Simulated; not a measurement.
# AgRh in the L11 ordering: electron–phonon coupling and resistivity, part 2 of 5

Each step names its level of theory.

So far. Step 2 (Rough relaxation): The largest force is now zero by symmetry and the largest stress component 0.28 GPa. Step 3 (Relaxation): The largest force is now zero by symmetry and the largest stress component 6.8e-4 GPa.

The structure was built from a prototype and need not be the compound's stable phase.

## (4) Tight relaxation

Level of this step: DFT LDA, scalar-relativistic, plane waves, PAW.

No force is left; the cell is relaxed once more with another smearing and tight thresholds.

Input file input.yaml:

```yaml
crystal:
  lattice:
    - [3.9122780489, 1.9955526719, 1.9955526719]
    - [1.9955526719, 3.9122780489, 1.9955526719]
    - [1.9955526719, 1.9955526719, 3.9122780489]
  atoms:
    - { symbol: Ag, position: [0.0, 0.0, 0.0] }
    - { symbol: Rh, position: [0.5, 0.5, 0.5] }
kpoints:
  mp_grid: { grid: [12, 12, 12] }
hamiltonian:
  xc: lda
scf:
  occupations: { method: methfessel_paxton, width: 0.2 }
output:
  forces: true
  stress: true
  eigenvalues: true
relax:
  adjacent_minimum: "off"
  f_tol: 0.001
  max_steps: 60
  cell: { stress_tol: 0.01 }
```

Command:

```sh
$ dft run input.yaml --threads 4 --pin off --max-ram 8192MiB --backend cpu --events-out ev --progress --plain --runs-dir out
```

Numbers of over 12 decimals in the logs are rounded to 6 here.

Log:

```text
[the first part of the log is left out]
  E_xc         = -405.253176
  E_vxc        = -514.020453  (∫ρ·V_xc dr)
  E_paw        = -7234.114058  (= ΣΔE_a)
  E_vpaw       = -687.047386  (= ΣTr[D̂ρ^β])
  E_aug_tail   = 0.000992  (compensation charges beyond the density's cutoff)
  E_ewald      = -5529.415089
  E_core_change = 1.347290  (= ΣΔE_core)
  E_smearing   = -0.003142  (= −TS)
  E_closure    = -0.000000  (closes the sum)
  Σ components = -13736.291278   (vs F -13736.291278, Δ=0.00e0)
[...]
--- Stress (GPa, compression-positive) ---
        0.001229      -0.001533      -0.001533
       -0.001533       0.001229      -0.001533
       -0.001533      -0.001533       0.001229
  P = ⅓ Tr σ = 0.0012 GPa (0.012 kbar)
--- Band table (eV; the first three rows and the last of 189) ---
[...]
--- Relaxed structure (3 steps of the walk, 3 accepted, 1 SCFs on fresh bases) ---
[...]
cell:  # Å, volume = 29.0314 Å³
    - [3.911951, 1.995259, 1.995259]
    - [1.995259, 3.911951, 1.995259]
    - [1.995259, 1.995259, 3.911951]
  atoms:
    - { symbol: Ag, position: [0, 0, 0] }
    - { symbol: Rh, position: [0.5, 0.5, 0.500000] }
```

Run time: 5.1 s. Hardware: 4 threads of Arm Neoverse V2, shared host; peak memory 0.41 GiB.

Little changed from the start: no atom moved by 0.005 Å and no cell edge by 0.1 %.

This step gave:

- pressure: 0.001229 GPa

The largest force is now zero by symmetry and the largest stress component 0.0015 GPa, small enough for phonons.

## (5) Phonons by linear response: q 2×2×2, k 8×8×8

Before any scattering is computed, the phonons show whether the structure is a minimum.

Input file input.yaml:

```yaml
crystal:
  lattice:
    - [3.9119511706, 1.9952592978, 1.9952592978]
    - [1.9952592978, 3.9119511706, 1.9952592978]
    - [1.9952592978, 1.9952592978, 3.9119511706]
  atoms:
    - { symbol: Ag, position: [0.0, 0.0, 0.0] }
    - { symbol: Rh, position: [0.5, 0.5, 0.5] }
kpoints:
  mp_grid: { grid: [8, 8, 8] }
hamiltonian:
  xc: lda
scf:
  occupations: { method: methfessel_paxton, width: 0.2 }
output:
  eigenvalues: true
phonons:
  method: dfpt
  qmesh: [2, 2, 2]
  temperatures: { t_max: 1000, t_step: 50 }
  qpath:
    path:
      - [[0.0, 0.0, 0.0], [0.5, 0.5, 0.5], [0.81372423, 0.18627577, 0.5]]
      - [[0.5, -0.18627577, 0.18627577], [0.5, 0.0, 0.0], [0.0, 0.0, 0.0], [0.34313788, -0.34313788, 0.0]]
      - [[0.65686212, 0.0, 0.34313788], [0.5, 0.0, 0.5], [0.0, 0.0, 0.0]]
    npoints: 10
```

Log:

```text
[...]
Crystal: 2 atoms, lattice volume = 29.031 Å³
Basis set: ecut = 420 eV, 561 PW (Γ), exchange–correlation on 72×72×72 points (8 copies of the dense FFT grid, shifted against one another)
Bands: 22, of which v1, the nominal top of the filled ones, is band 18 counted from 1 (17 counted from 0)
Symmetry: 12 space group operations
k-points: 65 of 512
[...]
SCF iter   1: F=—  HF=-13736.292875 eV  |F-HF|=—  |Δ(HF+E_count)|=         —  Δρ=1.50e-2  dr2=3.82e-2  ethr=1.77e-3  ⟨swp⟩=4.3  Hψ=5282  notcnv=0
[...]
SCF iter  10: F=-13736.282703 eV  HF=-13736.282703 eV  |F-HF|=1.82e-12  |Δ(HF+E_count)|=  1.46e-11  S|Δr|=    0.00e0  Δρ=1.47e-7  dr2=2.94e-12  ethr=1.00e-12  ⟨swp⟩=5.3  Hψ=5980  notcnv=0
SCF 1 converged in 10 iterations: F = -13736.282703 eV  dr2 = 2.94e-12
[...]
SCF iter   1: F=—  HF=-13736.282704 eV  |F-HF|=—  |Δ(HF+E_count)|=         —  Δρ=3.79e-7  dr2=1.71e-11  ethr=1.19e-8  ⟨swp⟩=3.3  Hψ=9762  notcnv=0
eigensolver tolerance schedule: the retry pair's looser diagonalisation over-reported the residual by 250579.86 of it (diagonalisation noise at 23.77 of the residual, at the tolerance the schedule requests for it); recorded, not acted on — ethr = c·dr2/N_el stays at c = 1.0e-1
[...]
SCF iter   2: F=—  HF=-13736.282703 eV  |F-HF|=—  |Δ(HF+E_count)|=   7.42e-7  S|Δr|=    0.00e0  Δρ=1.60e-7  dr2=3.18e-12  ethr=1.00e-12  ⟨swp⟩=3.5  Hψ=6759  notcnv=0
SCF iter   3: F=-13736.282703 eV  HF=-13736.282703 eV  |F-HF|=3.64e-12  |Δ(HF+E_count)|=  1.82e-12  S|Δr|=    0.00e0  Δρ=9.17e-8  dr2=1.00e-12  ethr=1.00e-12  ⟨swp⟩=1.0  Hψ=3120  notcnv=0
SCF 2 converged in 3 iterations: F = -13736.282703 eV  dr2 = 1.00e-12
phonons: the bands overlap, so this run is a metal and interpolates without the dipole-dipole term. If the crystal is really an insulator or semiconductor, its LO-TO splitting is missing
NSCF: frozen V_eff on 65 k-points
WARN: eigensolver did not converge in 5 slots of this pass, the one above among them; of largest residual over every band (k=49): 1 band(s) unlocked (lowest unlocked band 21, counted from 0; max residual 3.03e-4 eV among the unlocked bands, 3.03e-4 eV over every band); of lowest unlocked band (k=11): band 21
[...]
DFPT response loops at q = (0, 0, 0) (fractional): preconditioner auto → Kerker (q_TF=auto, 2.828 Å⁻¹) (partly filled bands, converged f_vac=0.000); β = 1.00, the filter's whole step (`scf.mixing.beta` (0.50) is not read by the response loops under this deck's `scf.mixing.preconditioner`; to damp them name `kerker` or `kerker_dos`, under which they read `scf.mixing.beta`, and type it under 1.00, their step now; both keys bind the ground state too); Broyden in place of MSR1
[...]
SCF converged after 10 iterations
Stability not checked: this state was not tested for a lower state beside it, because cold or Methfessel-Paxton smearing, or corrected tetrahedra, fill the levels in a way that the test cannot read (fill_not_monotonic; see scf.lower_state_search)
Free energy (F): -13736.282703 eV
[...]
Internal energy: -13736.275472 eV  (E = F + TS)
E sigma→0 (E₀):  -13736.280895 eV
Entropy (-TS):   -0.007231 eV (-3.615 meV/atom)
Fermi energy:    20.304201 eV
[...]
--- Band table (eV; the first three rows and the last of 65) ---
  k-point 0: bands = [... 14 lower, 16.7303, 18.5182, 18.5182, 20.3905, 20.5269, 20.5269, 26.6976, 36.3338]
  k-point 1: bands = [... 14 lower, 16.9683, 18.1843, 18.8379, 18.9440, 20.3883, 22.5739, 26.8119, 36.4498]
  k-point 2: bands = [... 14 lower, 16.8800, 17.8535, 18.5803, 19.7654, 20.0515, 24.5511, 27.7367, 33.0408]
  k-point 64: bands = [... 14 lower, 17.0181, 17.4215, 18.1883, 18.1883, 20.1920, 20.1920, 33.1460, 34.2022]
--- Phonons (Γ-DFPT): 2 representative perturbations + reference (Σ response iterations 6) ---
  ASR residual: 1.449e-4 → 0.000e0 eV/Å²; symmetrization residual: 1.163e-5 eV/Å²
  ASR residual per site (eV/Å²): 1.11e-4 1.45e-4
  Γ frequencies (cm⁻¹): 0.00 0.00 0.00 107.15 107.15 240.01
--- Phonons (arbitrary-q DFPT): 4 irreducible q on the 2×2×2 mesh ---
  q = [0.0000, 0.0000, 0.0000] (star 1, of the zone-centre solve; hermiticity 4.47e-6, symmetrization 8.68e-13): -0.00 0.00 0.00 107.15 107.15 240.01
  q = [0.0000, 0.0000, -0.5000] (star 3, 4 solved perturbations in 820 linear systems a pass and spin channel, the states on 260 of 512 k-point pairs; hermiticity 2.60e-7, symmetrization 1.30e-12): 122.14 123.13 135.83 146.12 168.74 236.40
[...]
q = [-0.5000, -0.5000, -0.5000] (star 1, 2 solved perturbations on 150 of 512 k-point pairs; hermiticity 4.57e-13, symmetrization 4.07e-12): 63.95 63.95 74.29 74.29 166.55 168.57
  sum rule: each row above includes the acoustic sum rule's correction from the zone centre's row sums; it moved no ω² by more than (0.66 cm⁻¹)²
  mesh force constants: q→R imaginary residual 1.67e-17; ASR residual 1.449e-4 → 0.000e0 eV/Å²; symmetrization residual 7.105e-15 eV/Å²
  interpolated dispersion: 73 rows × 6 modes
  density of states and harmonic sums: on the 26×26×26 q-mesh, interpolated from the force constants of a 2×2×2 supercell (no non-analytic term)
  largest difference from the sums on the solved wave vectors: F 6.79e-2 eV, S 1.00e-4 and C_V 3.23e-5 eV/K
  zero-point energy: 0.052522 eV/cell   skipped modes (ω ≤ 0): 3   left out of the sums: 2.84e-5 of the cell's modes: C_V's classical limit lies that fraction below 3 k_B per atom; for a crystal, a wire or a layer, F and S can be off by more, and a phonons.interpolated_qmesh denser along its periods is the remedy for the sampling
```

The job ended after 61 s (4 threads; peak memory 0.75 GiB; 3.9 min of CPU time).

Numbers from this step:

```yaml
zero_point_energy: 0.05252 eV/cell
share_of_imaginary_modes_in_the_plain_interpolation_between_solved_wavevectors: 0
highest_frequency_solved_or_plainly_interpolated: 244 cm⁻¹
debye_temperature_second_moment: 278 K
```

Solved on the 2×2×2 mesh alone; all other wavevectors are interpolated. Phonon branches along the path, in cm⁻¹:

| point | branch 1 | branch 2 | branch 3 | branch 4 | branch 5 | branch 6 |
| --- | --- | --- | --- | --- | --- | --- |
| Γ | 0 | 0 | 0 | 107 | 107 | 240 |
| T | 64 | 64 | 74 | 74 | 166 | 169 |
| H2 | 103 | 118 | 139 | 180 | 199 | 216 |
| jump to H0 | 103 | 118 | 139 | 180 | 199 | 216 |
| L | 122 | 123 | 136 | 146 | 169 | 236 |
| Γ | 0 | 0 | 0 | 107 | 107 | 240 |
| S0 | 104 | 118 | 140 | 182 | 200 | 214 |
| jump to S2 | 104 | 118 | 140 | 182 | 200 | 214 |
| F | 75 | 83 | 142 | 144 | 201 | 244 |
| Γ | 0 | 0 | 0 | 107 | 107 | 240 |

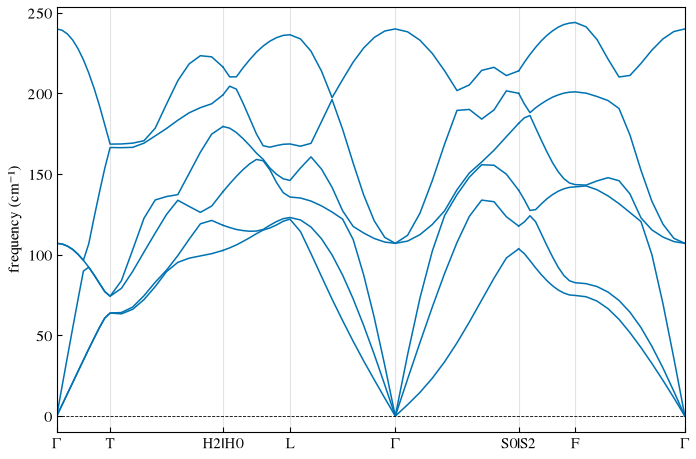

Phonon branches along the path.

Lowest modes at the softest wavevector of the mesh. The modes at q = (0.500, 0.500, 0.500) (shares of kinetic energy by element, %):

| mode | frequency (cm⁻¹) | Ag % | Rh % |
| --- | --- | --- | --- |
| 1 | 63.9 | 0 | 100 |
| 2 | 63.9 | 0 | 100 |
| 3 | 74.3 | 100 | 0 |
| 4 | 74.3 | 100 | 0 |
| 5 | 166.5 | 0 | 100 |
| 6 | 168.6 | 100 | 0 |

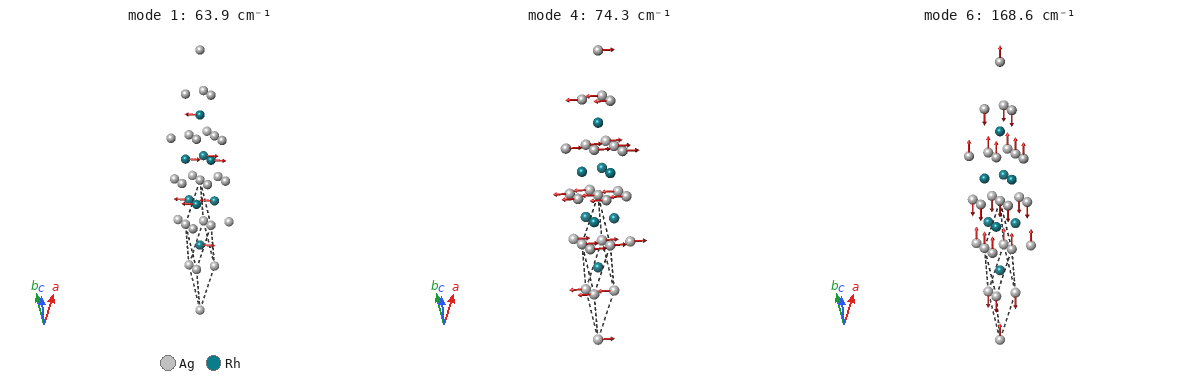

Displacement patterns of modes 1, 4 and 6 at q = (0.500, 0.500, 0.500); arrows are exaggerated. 2×2×2 cells are drawn. The axes are those of the cell as run, not the conventional ones. Some periodic images of atoms are drawn too.

Among the solved wavevectors the lowest mode, translations apart, is 63.9 cm⁻¹, so these are real on this k mesh.

## (6) Resistivity: q 2×2×2, k 8×8×8, scattering 12×12×12

The cheapest meshes give a first estimate and the cost of a run.

input.yaml: that of step 5 with these lines changed.

```diff
@@ -26 +26,5 @@
     npoints: 10
+  electrical_resistivity:
+    mesh: [12, 12, 12]
+    temperatures: [20.0, 50.0, 77.0, 100.0, 150.0, 200.0, 300.0, 400.0, 600.0, 800.0]
+  electron_occupations: "off"
```

Log:

```text
[...]
Crystal: 2 atoms, lattice volume = 29.031 Å³
Basis set: ecut = 420 eV, 561 PW (Γ), exchange–correlation on 72×72×72 points (8 copies of the dense FFT grid, shifted against one another)
Bands: 22, of which v1, the nominal top of the filled ones, is band 18 counted from 1 (17 counted from 0)
Symmetry: 12 space group operations
k-points: 65 of 512
[...]
SCF iter   1: F=—  HF=-13736.292875 eV  |F-HF|=—  |Δ(HF+E_count)|=         —  Δρ=1.50e-2  dr2=3.82e-2  ethr=1.77e-3  ⟨swp⟩=4.3  Hψ=5282  notcnv=0
[...]
SCF iter  10: F=-13736.282703 eV  HF=-13736.282703 eV  |F-HF|=1.82e-12  |Δ(HF+E_count)|=  1.46e-11  S|Δr|=    0.00e0  Δρ=1.47e-7  dr2=2.94e-12  ethr=1.00e-12  ⟨swp⟩=5.3  Hψ=5980  notcnv=0
SCF 1 converged in 10 iterations: F = -13736.282703 eV  dr2 = 2.94e-12
[...]
SCF iter   3: F=-13736.282703 eV  HF=-13736.282703 eV  |F-HF|=3.64e-12  |Δ(HF+E_count)|=  1.82e-12  S|Δr|=    0.00e0  Δρ=9.17e-8  dr2=1.00e-12  ethr=1.00e-12  ⟨swp⟩=1.0  Hψ=3120  notcnv=0
SCF 2 converged in 3 iterations: F = -13736.282703 eV  dr2 = 1.00e-12
[...]
SCF iter   1: F=—  HF=-13736.292875 eV  |F-HF|=—  |Δ(HF+E_count)|=         —  Δρ=1.50e-2  dr2=3.82e-2  ethr=1.77e-3  ⟨swp⟩=4.3  Hψ=5282  notcnv=0
[...]
SCF iter  10: F=-13736.282703 eV  HF=-13736.282703 eV  |F-HF|=1.82e-12  |Δ(HF+E_count)|=  1.46e-11  S|Δr|=    0.00e0  Δρ=1.46e-7  dr2=2.94e-12  ethr=1.00e-12  ⟨swp⟩=3.0  Hψ=3451  notcnv=0
SCF 3 converged in 10 iterations: F = -13736.282703 eV  dr2 = 2.94e-12
[...]
SCF converged after 10 iterations
[...]
Free energy (F): -13736.282703 eV
[...]
Internal energy: -13736.275472 eV  (E = F + TS)
E sigma→0 (E₀):  -13736.280895 eV
Entropy (-TS):   -0.007231 eV (-3.615 meV/atom)
Fermi energy:    20.304201 eV
[...]
--- Band table (eV; the first three rows and the last of 65) ---
  k-point 0: bands = [... 14 lower, 16.7303, 18.5182, 18.5182, 20.3905, 20.5269, 20.5269, 26.6976, 36.3338]
  k-point 1: bands = [... 14 lower, 16.9683, 18.1843, 18.8379, 18.9440, 20.3883, 22.5739, 26.8119, 36.4498]
  k-point 2: bands = [... 14 lower, 16.8800, 17.8535, 18.5803, 19.7654, 20.0515, 24.5511, 27.7367, 33.0408]
  k-point 64: bands = [... 14 lower, 17.0181, 17.4215, 18.1883, 18.1883, 20.1920, 20.1920, 33.1460, 34.2022]
[...]
ASR residual: 8.362e-5 → 0.000e0 eV/Å²; symmetrization residual: 3.335e-7 eV/Å²
  ASR residual per site (eV/Å²): 3.37e-5 8.36e-5
  Γ frequencies (cm⁻¹): 0.00 0.00 0.00 107.15 107.15 240.01
--- Phonons (arbitrary-q DFPT): 4 irreducible q on the 2×2×2 mesh ---
[...]
interpolated dispersion: 73 rows × 6 modes
[...]
--- Electrical resistivity: potentials and phonons of a 2×2×2 supercell ---
  scattering by harmonic phonons alone, with no dipole-dipole term; scattering by other electrons, impurities, surfaces and spin disorder is left out, and so is spin–orbit coupling
  the resistivity is that of a variational response, whose dependence on the energy is improved iteratively
  at the Fermi level of each mesh (of a tensor a third of its trace):
           mesh   spin    states/(eV spin)  plasma energy (eV)         λ      λ_tr    ħω_log (meV)
       12×12×12                     1.3731              6.9595    0.5439    0.7634          12.187
          6×6×6                     1.3224              6.5858    0.5565    0.8869          12.294
          3×3×3                     1.4750              6.7691    0.5882    1.2942          13.269
  resistivity on the deck's mesh, µΩ·cm:
     T (K)       trace/3  mesh converged            xx            yy            zz    lowest order   relaxation time
     20.00     5.7708e-2              no     5.7708e-2     5.7708e-2     5.7708e-2       9.5785e-2         6.0497e-2
     50.00      1.2050e0              no      1.2050e0      1.2050e0      1.2050e0        1.5004e0          1.2012e0
     77.00      2.9646e0              no      2.9646e0      2.9646e0      2.9646e0        3.4084e0          2.9445e0
    100.00      4.5273e0              no      4.5273e0      4.5273e0      4.5273e0        5.0855e0          4.4912e0
    150.00      7.8092e0              no      7.8092e0      7.8092e0      7.8092e0        8.6535e0          7.7390e0
    200.00      1.0962e1              no      1.0962e1      1.0962e1      1.0962e1        1.2120e1          1.0859e1
    300.00      1.7068e1              no      1.7068e1      1.7068e1      1.7068e1        1.8877e1          1.6897e1
    400.00      2.2996e1              no      2.2996e1      2.2996e1      2.2996e1        2.5480e1          2.2750e1
    600.00      3.4334e1              no      3.4334e1      3.4334e1      3.4334e1        3.8316e1          3.3922e1
    800.00      4.4874e1              no      4.4873e1      4.4874e1      4.4874e1        5.0671e1          4.4283e1
  mean free path at 20 K (of a tensor a third of its trace): 1432 nm by what each carries, 1000 by the Fermi surface alone
[...]
Hall coefficient in a weak field at 50 K (a third of the trace): 5.485e-11 m³/C (as a tensor it moves by 40.1 % between the two finest meshes); by each state's relaxation time: 5.258e-11 m³/C; by a constant relaxation time: 2.087e-11 m³/C
[...]
the resistivity times a path that all electrons share, by the Fermi surface of the deck's mesh alone (a third of the trace): 5.618e-16 Ω·m²
  not converged in the mesh (λ; λ_tr; the resistivity at 20 K by 21.04 %; the resistivity at 50 K by 28.53 %; the resistivity at 77 K by 32.28 %; the resistivity at 100 K by 33.64 %; the resistivity at 150 K by 34.62 %; the resistivity at 200 K by 35.03 %; the resistivity at 300 K by 35.35 %; the resistivity at 400 K by 35.22 %; the resistivity at 600 K by 34.55 %; the resistivity at 800 K by 34.15 %): between neighb [...]
  vibrations of 8 cells: unjudged by the run; compare a larger repeat
  the changes of the potential over all sites missed a rigid shift's by 0.00 % (the site terms' by 0.13 %)
  between the force constants' wavevectors the phonons are obtained by Fourier interpolation alone: phonons.electron_occupations is off
```

Run time: 2.9 min. Hardware: 4 threads; peak memory 1.1 GiB; 11 min of CPU time.

This step gave:

- resistivity at 300 K: 17.07 μΩ cm, mean of the axes
- coupling constant λ: 0.5439
- density of states at the Fermi level: 1.373 states/eV a spin and cell
- log mean phonon energy ħω_log: 12.19 meV
- transport coupling constant λ_tr: 0.7634, 0.7634, 0.7634 (xx, yy, zz)
- Drude plasma energy: 6.959, 6.959, 6.959 eV (xx, yy, zz)
- resistivity times mean free path: 5.618, 5.618, 5.618 × 10⁻¹⁶ Ω m² (xx, yy, zz)
- second-moment phonon energy ħω₂: 14.03 meV, from the broadened α²F curve
- coupling λ by branch: 0.21, 0.146, 0.0855, 0.0601, 0.0317, 0.00995 (branches by rank of frequency)

The Eliashberg function α²F has structure finer than the step of the table below, so its rows give means over 2 meV, whole bins alone (the curve runs from 0.118 to 30.1 meV). Peaks (meV: height): α²F 12.2: 0.307, 15.0: 0.445, 15.9: 0.352, 23.5: 0.137; α²F tr 12.2: 0.471, 15.0: 0.608, 15.9: 0.527, 23.7: 0.297.

Table of Eliashberg function α²F by phonon energy; means over each step:

| phonon energy (meV) | α²F | α²F tr |
| --- | --- | --- |
| 2 | 0.00185 | 0.00124 |
| 4 | 0.0132 | 0.0120 |
| 6 | 0.0445 | 0.0436 |
| 8 | 0.113 | 0.126 |
| 10 | 0.240 | 0.316 |
| 12 | 0.281 | 0.412 |
| 14 | 0.222 | 0.300 |
| 16 | 0.328 | 0.479 |
| 18 | 0.235 | 0.385 |
| 20 | 0.0806 | 0.139 |
| 22 | 0.0882 | 0.177 |
| 24 | 0.0881 | 0.185 |
| 26 | 0.0293 | 0.0470 |
| 28 | 0.0226 | 0.0362 |

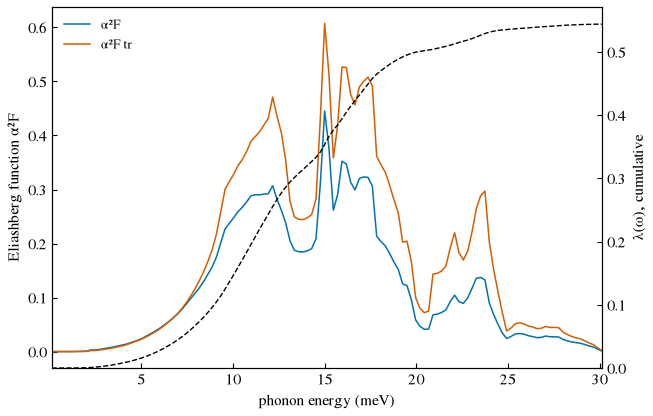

Eliashberg function α²F, plotted against phonon energy. The dashed line is the running λ.

The crystal's axes are tilted against x, y and z, so components by x, y and z mix them. Some states were left unconverged by the eigensolver. By its own test the run is not converged in the mesh. λ = 0.544 and 17.1 μΩ cm at 300 K. The run's own test puts 35 % between its two finest meshes on the component of the resistivity at 300 K that moves most, so it is not converged.

(Continued in part 3 of 5.)

[Logs are printed without paths, hosts, clocks, repeated set-up lines and the standing remarks that a program may print on its own settings, such as how far it seeks lower states.]

[Hosts, paths, dates, database ids (printed as entryN), source tags and the programs' standing remarks are cut or masked in the printed files.]
